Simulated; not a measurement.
# LiMgBr3 (model cell, started as cubic perovskite with Mg in the octahedra): a soft mode frozen in, part 3 of 3

Which phase does LiMgBr3 (model cell, started as cubic perovskite with Mg in the octahedra) fall into along its unstable mode, and how much energy does it gain?

DFT PBEsol, scalar-relativistic, plane waves, PAW; PAW set soft_1.

So far. Step 5 (Energy along the mode, all amplitudes (two of the runs …): The lowest of the steps tried is the last one, at 0.6 Å, 28.1 meV/atom below the parent; the bottom of the well need not coincide with a step. Step 7 (The new phase in its own primitive cell): The largest force component left is 0.12 meV/Å and the pressure is 0.003 GPa, within the tolerances set. The cell now holds 30.00 Å³/atom. The relaxed cell has a = 7.402, c = 9.484 Å (conventional setting).

The structure was built from a prototype and need not be the compound's stable phase.

## (8) Modes of the new phase

A relaxed structure may still be a saddle point, so its zone-centre modes are computed. The response to a homogeneous field gives the Born charges and the dielectric tensor.

The input, input.yaml:

```yaml
crystal:
  lattice:
    - [3.7010655587, 2.1368111966, 3.1612021307]
    - [-3.7010655587, 2.1368111966, 3.1612021307]
    - [0.0, -4.2736223932, 3.1612021307]
  atoms:
    - { symbol: Li, position: [0.1529731594, 0.1529731594, 0.1529731594] }
    - { symbol: Mg, position: [0.4904897109, 0.4904897109, 0.4904897109] }
    - { symbol: Br, position: [0.4679710102, 0.9820284969, 0.4679710102] }
    - { symbol: Br, position: [0.9820284969, 0.4679710102, 0.4679710102] }
    - { symbol: Br, position: [0.4679710102, 0.4679710102, 0.9820284969] }
kpoints:
  mp_grid: { grid: [6, 6, 6] }
hamiltonian:
  xc: pbesol
  pseudopotentials: { kind: paw, paw: { folder: soft_1 }, xc_functional: pbe }
scf:
  occupations: { method: fixed }
output:
  eigenvalues: true
phonons:
  method: dfpt
  dielectric: true
  rigid_motions: translations
```

Run with:

```console
$ dft run input.yaml --threads 8 --pin off --max-ram 16384MiB --backend cpu --events-out ev --progress --plain --runs-dir out
```

Numbers of over 12 decimals in the logs are rounded to 6 here.

The program printed:

```text
[...]
Crystal: 5 atoms, lattice volume = 150.002 Å³
Basis set: ecut = 420 eV, 2939 PW (Γ), exchange–correlation on 72×72×72 points (8 copies of the dense FFT grid, shifted against one another)
Bands: 22, of which v1, the nominal top of the filled ones, is band 17 counted from 1 (16 counted from 0)
Symmetry: 6 space group operations
k-points: 112 of 216 (irreducible under 1 space group operation, time reversal used)
[...]
SCF iter   1: F=—  HF=-10331.799716 eV  |F-HF|=—  |Δ(HF+E_count)|=         —  Δρ=3.57e-2  dr2=1.67e0  ethr=3.10e-3  ⟨swp⟩=4.3  Hψ=11192  notcnv=0  defer=315
[...]
SCF iter  10: F=-10331.261369 eV  HF=-10331.261369 eV  |F-HF|=3.27e-11  |Δ(HF+E_count)|=   1.60e-9  Δρ=1.39e-7  dr2=5.52e-11  ethr=1.00e-12  ⟨swp⟩=15.6  Hψ=18207  notcnv=0
SCF 1 converged in 10 iterations: F = -10331.261369 eV  dr2 = 5.52e-11
[...]
NSCF: frozen V_eff on 6 k-points
DFPT response loops at Γ: preconditioner auto → none (the input reference at scf.mixing.eps_inf says where Resta's filter doesn't serve); β = 0.50; Broyden in place of MSR1
── the response to a field inside a basis, on 6×6×6 k-points: an SCF that follows is theirs, and a resumed run solves both again ──
Bands: 18, of which v1, the nominal top of the filled ones, is band 17 counted from 1 (16 counted from 0)
k-points: 28 of 216 (time reversal used)
[...]
Eigensolver: Dense (28 Hₖ)
SCF iter   1: F=—  HF=-10331.255780 eV  |F-HF|=—  |Δ(HF+E_count)|=         —  Δρ=5.17e-5  dr2=8.10e-7  ethr=1.00e-1
[...]
SCF iter   3: F=-10331.255784 eV  HF=-10331.255784 eV  |F-HF|=4.95e-9  |Δ(HF+E_count)|=   1.18e-6  Δρ=1.44e-6  dr2=3.42e-9  ethr=7.38e-10
SCF 1 converged in 3 iterations: F = -10331.255784 eV  dr2 = 3.42e-9
[...]
SCF converged after 10 iterations
Free energy (F): -10331.261369 eV
[...]
Internal energy: -10331.261369 eV  (E = F + TS)
E sigma→0 (E₀):  -10331.261369 eV
Fermi energy:    1.215088 eV
[...]
--- Band table (eV; the first three rows and the last of 112) ---
  k-point 0: bands = [... 13 lower, 0.3552, 0.5433, 0.6306, 0.6306, 3.7095, 5.3213, 7.6776, 7.8043, ... 1 higher]
  k-point 1: bands = [... 13 lower, 0.1573, 0.4403, 0.4628, 0.5912, 4.1870, 5.5803, 7.6956, 8.0463, ... 1 higher]
  k-point 2: bands = [... 13 lower, -0.1382, 0.1749, 0.3646, 0.5717, 5.2132, 6.2219, 7.5570, 8.3626, ... 1 higher]
  k-point 111: bands = [... 13 lower, -0.0479, 0.9268, 0.9268, 1.2151, 6.1580, 6.6932, 6.9007, 6.9007, ... 1 higher]
--- Phonons (Γ-DFPT): 6 representative perturbations + reference, on 112 of 216 k-points (Σ response iterations 20) ---
  k mesh reduced under 1 symmetry operation, with k and −k counted as one. Each operation leaves every solved perturbation unchanged. A smaller set is not considered because the run solves the response to a homogeneous field
  ASR residual: 2.504e-4 → 0.000e0 eV/Å²; symmetrization residual: 7.999e-6 eV/Å²
  ASR residual per site (eV/Å²): 3.24e-6 2.50e-4 5.68e-5 5.68e-5 5.74e-5
[...]
ε∞ (high-frequency dielectric tensor):
        3.050525    -0.000000     0.000000
        0.000000     3.050525     0.000000
        0.000000     0.000000     2.990700
  ε⁰ (static dielectric tensor: ions relaxed, cell fixed):
       10.523800    -0.000000     0.000000
       -0.000000    10.523800    -0.000000
        0.000000    -0.000000     6.804677
  ε⁰ − ε∞ (ionic part):
        7.473275    -0.000000    -0.000000
       -0.000000     7.473275    -0.000000
       -0.000000    -0.000000     3.813977
  softest optical mode at Γ: 23.25 cm⁻¹; the repairs (sum rule, projections) moved no ω² at Γ by more than (2.75 cm⁻¹)²
  Born effective charges Z* (e; rows j = field, columns β = displacement):
    site 0:
         1.13292    0.00000    0.00000
         0.00000    1.13292    0.00000
         0.00000    0.00000    0.97215
    site 1:
         2.40780    0.00000    0.00000
        -0.00000    2.40780    0.00000
         0.00000    0.00000    2.48248
    site 2:
        -1.46135    0.48689    0.50327
         0.48689   -0.89913   -0.29056
         0.48165   -0.27808   -1.15155
    site 3:
        -1.46135   -0.48689   -0.50327
        -0.48689   -0.89913   -0.29056
        -0.48165   -0.27808   -1.15155
    site 4:
        -0.61802    0.00000   -0.00000
         0.00000   -1.74245    0.58112
        -0.00000    0.55616   -1.15155
  Z* charge neutrality: 1.638e-3 e pre-enforcement
  solved inside a basis spanned on kpoints, on 6×6×6 k-points, its susceptibility summed on 10×10×10: ε∞ is read to err by 7.1e-3, Z* by 1.1e-2 e (field_mesh: kpoints solves on kpoints); Z* is corrected for what the basis lacks
  optical modes at Γ without the LO–TO term, one row a degenerate level:
      ω (cm⁻¹)  modes    IR ((D/Å)²/amu)
         23.25      1             0.0000
         46.48      2             0.5601
         72.21      2             1.7525
        110.07      1             0.7093
        194.53      2            10.2625
        206.04      1             7.9933
        235.28      2            10.2180
        282.35      1             1.7055
  optical modes at Γ + LO–TO along q̂ = [1.0000, 0.0000, 0.0000]:
      ω (cm⁻¹)  modes    IR ((D/Å)²/amu)
         23.25      1             0.0000
         46.48      1             0.2800
         50.18      1             0.0199
         72.21      1             0.8763
         85.07      1             0.1978
        110.07      1             0.7093
        194.53      1             5.1312
        206.04      1             7.9933
[...]
optical modes at Γ + LO–TO along q̂ = [0.0000, 1.0000, 0.0000]:
      ω (cm⁻¹)  modes    IR ((D/Å)²/amu)
[...]
212.74      1             0.3193
        235.28      1             5.1090
        282.35      1             1.7055
        314.13      1            10.8595
  optical modes at Γ + LO–TO along q̂ = [0.0000, 0.0000, 1.0000]:
      ω (cm⁻¹)  modes    IR ((D/Å)²/amu)
         23.25      1             0.0000
         46.48      2             0.5601
         72.21      2             1.7525
        116.19      1             0.1165
        194.53      2            10.2625
        235.28      2            10.2180
        258.37      1             1.8500
        321.74      1             8.4416
```

Run time: 43 s. Hardware: 8 threads of Arm Neoverse V2, shared host; peak memory 1.7 GiB; 5.1 min of CPU time.

Numbers from this step:

```
sum-rule residual before enforcement                    : 2.50e-4 eV/Å²
miss of the charge sum rule                             : 0.001638 e
estimated error of the dielectric tensor                : 0.007068
estimated error of the Born charges                     : 0.01148 e
point group                                             : 3m
highest optical mode at the zone centre (no LO-TO term) : 282.4 cm⁻¹
lowest optical zone-centre mode                         : 23.25 cm⁻¹
mean high-frequency dielectric constant                 : 3.031
largest Born charge (third of the trace)                : 2.433 e
mean static dielectric constant                         : 9.284
top of the zone-centre spectrum with the field          : 321.7 cm⁻¹
```

Without the LO-TO term. Patterns of degenerate modes are one choice out of their space. The modes at Γ (shares of kinetic energy by element, %):

```csv
mode,frequency (cm⁻¹),symmetry,Li %,Mg %,Br %
1,0.0,acoustic,3,9,88
2,0.0,acoustic,3,9,88
3,0.0,acoustic,3,9,88
4,23.2,A2,0,0,100
5,46.5,E,6,0,94
6,46.5,E,6,0,94
7,72.2,E,0,30,70
8,72.2,E,0,30,70
9,110.1,A1,1,29,70
10,194.5,E,1,61,38
11,194.5,E,1,61,38
12,206.0,A1,5,60,36
13,235.3,E,90,0,9
14,235.3,E,90,0,9
15,282.4,A1,92,3,6
```

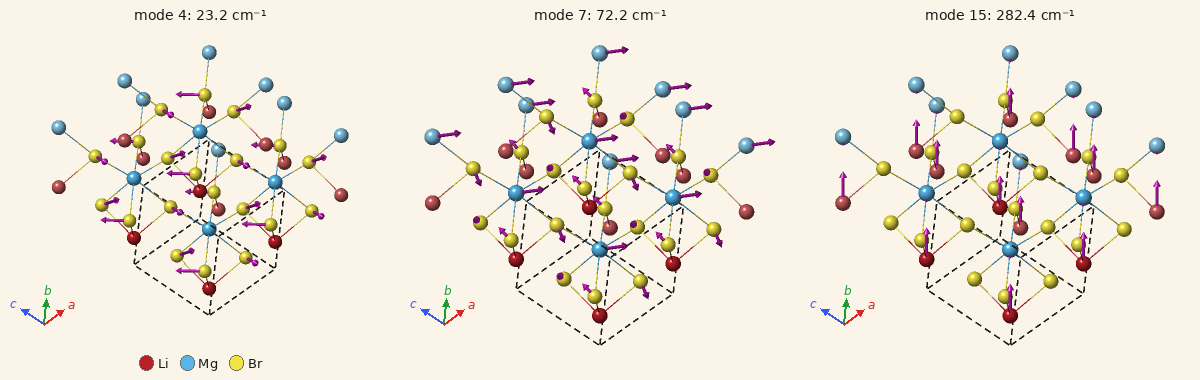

Displacement patterns of modes 4, 7 and 15 at Γ; arrows are exaggerated. 2×1×2 cells are drawn. Some periodic images of atoms are drawn too.

Optical modes at the zone centre, without and with the macroscopic field of the longitudinal modes; each column is sorted by frequency, so a row need not hold one and the same mode. Modes with and without the field, by row:

```csv
rank among optical modes,no field (cm⁻¹),"q along (1, 0, 0) (cm⁻¹)","q along (0, 0, 1) (cm⁻¹)"
1,23.2,23.2,23.2
2,46.5,46.5,46.5
3,46.5,50.2,46.5
4,72.2,72.2,72.2
5,72.2,85.1,72.2
6,110.1,110.1,116.2
7,194.5,194.5,194.5
8,194.5,206,194.5
9,206,212.7,235.3
10,235.3,235.3,235.3
11,235.3,282.4,258.4
12,282.4,314.1,321.7
```

Born charge (rows field, columns displacement) (e), principal values of the symmetric part by kind of site:

| atom | atoms with these values | low | middle | high | mean |
| --- | --- | --- | --- | --- | --- |
| Li1 | 1 | 0.97 | 1.13 | 1.13 | 1.08 |
| Mg2 | 1 | 2.41 | 2.41 | 2.48 | 2.43 |
| Br3 | 3 | -2.09 | -0.81 | -0.62 | -1.17 |

In full for Li1:

```
1.13 0.00 0.00
0.00 1.13 0.00
0.00 0.00 0.97
```

High-frequency dielectric tensor:

```
3.05 0.00 0.00
0.00 3.05 0.00
0.00 0.00 2.99
```

Static dielectric tensor (ions relaxed, fixed cell):

```
10.52  0.00  0.00
 0.00 10.52  0.00
 0.00  0.00  6.80
```

Transverse modes. Lines of the infrared spectrum (strongest = 100):

```csv
position (cm⁻¹),label,relative intensity
23,A2,0.0
46,E,5.5
72,E,17
110,A1,6.9
194,E,100
206,A1,78
235,E,100
282,A1,17
```

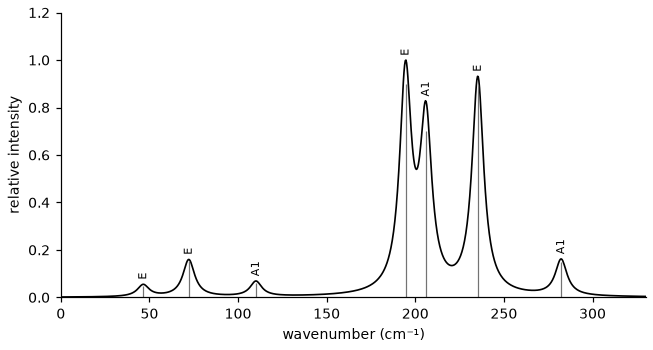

The infrared spectrum, broadened with Lorentzians of width 8 cm⁻¹; bars mark the lines.

Before it was imposed, the acoustic sum rule was missed by 2.5e-4 eV/Å² and the charge sum rule by 0.0016 e. Small misses are needed for a sound result but don't prove that mesh and cutoff are converged. The lowest optical mode is real, 23.2 cm⁻¹.

## (9) What came out

| Property | Result |
| --- | --- |
| unstable mode of the parent | q = (0, 0, 0), 176i cm⁻¹ |
| depth at the lowest point sampled | 28.1 meV/atom |
| largest atomic shift at that point | 0.6 Å |
| space group reached (within 0.01 Å) | R3m |
| energy gained over the parent (first relaxation, on the mesh of the frozen mode) | 112 meV/atom |
| volume per atom, phase reached | 30.0 Å³ |
| gap on the k-mesh, phase reached | 2.49 eV |
| lowest optical zone-centre mode, phase reached | 23.2 cm⁻¹ |
| highest optical mode at the zone centre (no LO-TO term), phase reached | 282 cm⁻¹ |

**Reading.** Along this mode the structure falls into R3m, 112 meV/atom below the parent. At the parent's cell the well is 28.12 meV/atom deep on the steps tried, with its lowest point at a shift of 0.6 Å. That is the last step tried, so the steps alone don't bracket the bottom of the well. Relaxing atoms and cell changes the gain by +83.96 meV/atom against the lowest step (energies at zero smearing). Most of the total comes from this relaxation. The new phase has no imaginary mode at the zone centre of its cell; other wavevectors were not checked. Of the 6 patterns followed to their end from this parent, this one ends 65.0 meV/atom above the lowest, Imma. Another end point lies within 1 meV/atom; how such a difference moves with mesh and cutoff was not tested. Each path keeps the symmetry of its pattern, so a lower phase may lie along a pattern not tried. The PAW files were made for PBE and serve the other functionals too. The starting cell was built on a prototype and not taken from a measurement, so the phase need not exist.

[Logs are printed without paths, hosts, clocks, repeated set-up lines and the standing remarks that a program may print on its own settings, such as how far it seeks lower states.]

[Hosts, paths, dates, database ids (printed as entryN), source tags and the programs' standing remarks are cut or masked in the printed files.]
